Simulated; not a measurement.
# Al5C: from a guess to a relaxed structure

The task: take a trial cell of Al5C to zero force and stress.

Program: an electronic-structure code. Level of theory: DFT PBE, scalar-relativistic, plane waves, PAW. These are calculated values, not measurements.

## (1) The system as given

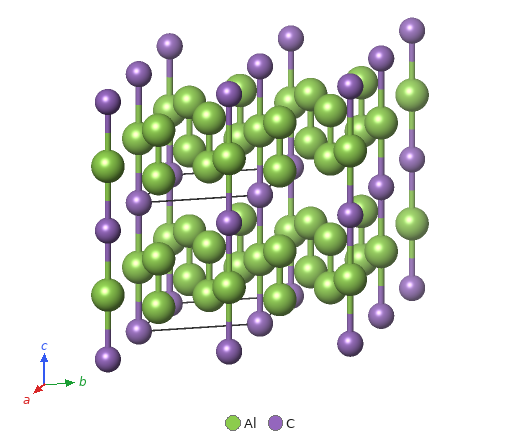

Start, viewed slightly off an axis; aluminium green, carbon purple. 2×2×2 cells are drawn. Atoms on the faces are drawn again on the opposite ones.

As a file:

```cif
data_structure
_symmetry_space_group_name_H-M 'P 1'
_symmetry_Int_Tables_number 1
_cell_length_a 4.0215
_cell_length_b 4.0215
_cell_length_c 4.2192
_cell_angle_alpha 90.000
_cell_angle_beta 90.000
_cell_angle_gamma 120.000
_cell_volume 59.09
loop_
_atom_site_label
_atom_site_type_symbol
_atom_site_fract_x
_atom_site_fract_y
_atom_site_fract_z
_atom_site_occupancy
Al1 Al 0.33333 0.66667 0.31190 1
Al2 Al 0.33333 0.66667 0.68810 1
Al3 Al 0.66667 0.33333 0.68810 1
Al4 Al 0.66667 0.33333 0.31190 1
Al5 Al 0.00000 0.00000 0.50000 1
C1 C 0.00000 0.00000 0.00000 1
```

Recipe of the guess: random cell by space group and Wyckoff sites (P6/mmm, No. 191). The dimensions are guesses.

## (2) Probe: one point on a coarse mesh

input.yaml reads:

```yaml
crystal:
  lattice:
    - [4.02148944, 0.0, 0.0]
    - [-2.01074472, 3.48271202, 0.0]
    - [0.0, 0.0, 4.21919908]
  atoms:
    - { symbol: Al, position: [0.33333333, 0.66666667, 0.31189533] }
    - { symbol: Al, position: [0.33333333, 0.66666667, 0.68810467] }
    - { symbol: Al, position: [0.66666667, 0.33333333, 0.68810467] }
    - { symbol: Al, position: [0.66666667, 0.33333333, 0.31189533] }
    - { symbol: Al, position: [0.0, 0.0, 0.5] }
    - { symbol: C, position: [0.0, 0.0, 0.0] }
basis:
  ecutwfc: 420
kpoints:
  mp_grid: { grid: [6, 6, 4] }
hamiltonian:
  xc: pbe
scf:
  occupations: { method: gaussian, width: 0.1 }
  lower_state_search: "off"
output:
  forces: true
  stress: true
  eigenvalues: true
```

Command:

```bash
$ dft run input.yaml --threads 1 --pin off --max-ram 2048MiB --backend cpu --events-out ev --progress --plain --runs-dir out
```

Standard output, cut to the lines that bear on the results:

```text
[...]
SCF converged after 7 iterations
Free energy (F): -2912.599744 eV
[...]
E sigma→0 (E₀):  -2912.590615 eV
Entropy (-TS):   -0.018258 eV (-3.043 meV/atom)
Fermi energy:    13.534013 eV
[...]
--- Forces (eV/Å), atoms counted from 1 ---
  atom   1  Al    -0.00000000    -0.00000000   -26.84206703
  atom   2  Al     0.00000000     0.00000000    26.84206703
  atom   3  Al     0.00000000     0.00000000    26.84206703
  atom   4  Al     0.00000000    -0.00000000   -26.84206703
  atom   5  Al    -0.00000000     0.00000000     0.00000000
  atom   6  C     -0.00000000     0.00000000     0.00000000
[...]
--- Stress (GPa, compression-positive) ---
       80.091376      -0.000000       0.000000
        0.000000      80.091376      -0.000000
        0.000000      -0.000000     231.985696
  P = ⅓ Tr σ = 130.7228 GPa (1307.228 kbar)
--- Band table (eV; the first three rows and the last of 21) ---
  k-point 0: bands = ["-2.2570", "3.9205", "6.0655", "8.1225", "8.1225", "8.2897", "8.2897", "10.3405", "12.2697", "13.9535", "13.9535", "14.9824", "17.0791", "17.0791", "17.2548", "17.2548"]
[...]
```

Wall time 2.1 s (1 thread of Intel Xeon Platinum 8259CL at 2.50GHz (Skylake/Cascade Lake), shared host); peak memory 0.34 GiB.

The probe gives pressure 130.7 GPa, largest force 26.84 eV/Å, gap on this mesh none (metal). A guess like this is first relaxed loosely on the coarse mesh.

## (3) Spin check on a coarse mesh

Edit input.yaml of step 2 so:

```diff
@@ -11,3 +11,3 @@
     - { symbol: Al, position: [0.0, 0.0, 0.5] }
-    - { symbol: C, position: [0.0, 0.0, 0.0] }
+    - { symbol: C, position: [0.0, 0.0, 0.0], spin: 1.0 }
 basis:
@@ -25 +25,4 @@
   eigenvalues: true
+  populations: true
+magnetization:
+  spin_polarized: true
```

Command:

```bash
$ dft run input.yaml --threads 1 --pin off --max-ram 2048MiB --backend cpu --events-out ev --progress --plain --runs-dir out
```

Standard output, cut to the lines that bear on the results:

```text
[...]
SCF converged after 17 iterations
Magnetization: -0.0000 μB (9.5000 up, 9.5000 down)
Absolute magnetization: 0.0000 μB (∫|ρ↑−ρ↓|, with the PAW one-centre terms)
Spin contamination: 0.0000 ħ² per cell (⟨S²⟩ above its minimum at these occupations)
[...]
  k-point 0 ↑: bands = ["-2.2570", "3.9205", "6.0655", "8.1225", "8.1225", "8.2897", "8.2897", "10.3405", "12.2696", "13.9535", "13.9535", "14.9824", "17.0791", "17.0791", "17.2548", "17.2548"]
[...]
--- Löwdin populations: 6 sites ---
  site symbol       q [e]    m [muB]
     0     Al      2.7431     0.0000
     1     Al      2.7431     0.0000
     2     Al      2.7431     0.0000
     3     Al      2.7431     0.0000
     4     Al      2.6719    -0.0000
     5      C      4.7419    -0.0000
  spilling = 0.032317 (of n_electrons = 19.000000)
```

It took 6.5 s on 1 thread of Intel Xeon Platinum 8259CL at 2.50GHz (Skylake/Cascade Lake), shared host; peak memory 0.35 GiB.

Per atom:

```csv
atom,Löwdin electrons
Al1,2.74
Al2,2.74
Al3,2.74
Al4,2.74
Al5,2.67
C6,4.74
```

The Löwdin counts miss 0.61 of the 19 electrons, which the atomic orbitals do not span, so they are no charges.

The same cell is solved with trial moments on C. The largest site moment that stays is 0.00 μB and the cell's total 0.00 μB. The workflow keeps spin only above 0.25 μB on a site, so the next run goes without spin.

(Part 1 of 3 ends here.)
